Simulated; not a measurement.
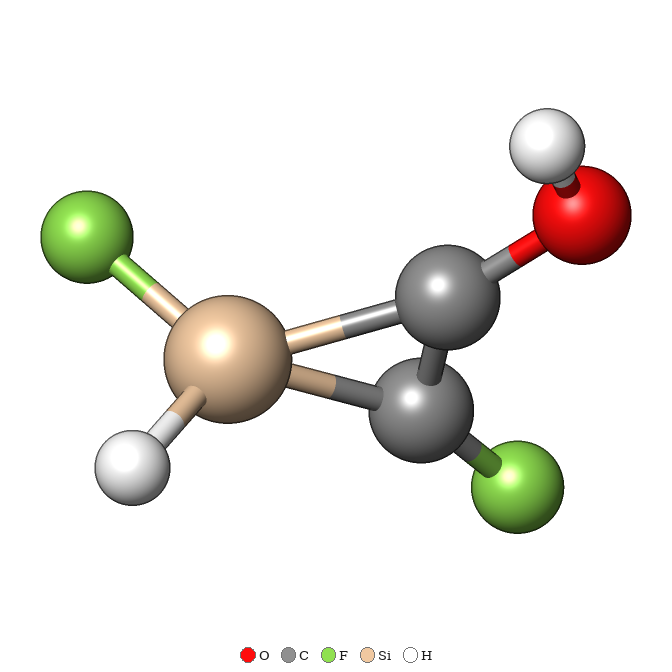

Simulated data, not a measurement (program: the program).

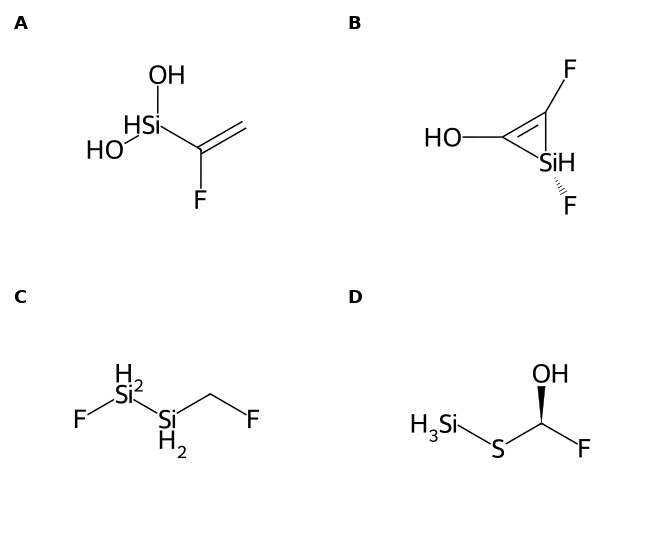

Question: Which structural formula matches the 3D model?

Answer: B, `OC1=C(F)[Si@@H]1F`.

Run times: 4 timed runs behind this (inputs of 8 to 11 atoms) took 25 to 90 s of wall time each, on 4 threads of Arm Neoverse N1 or Arm Neoverse V1. The hosts were shared with other jobs. The program was a development build.
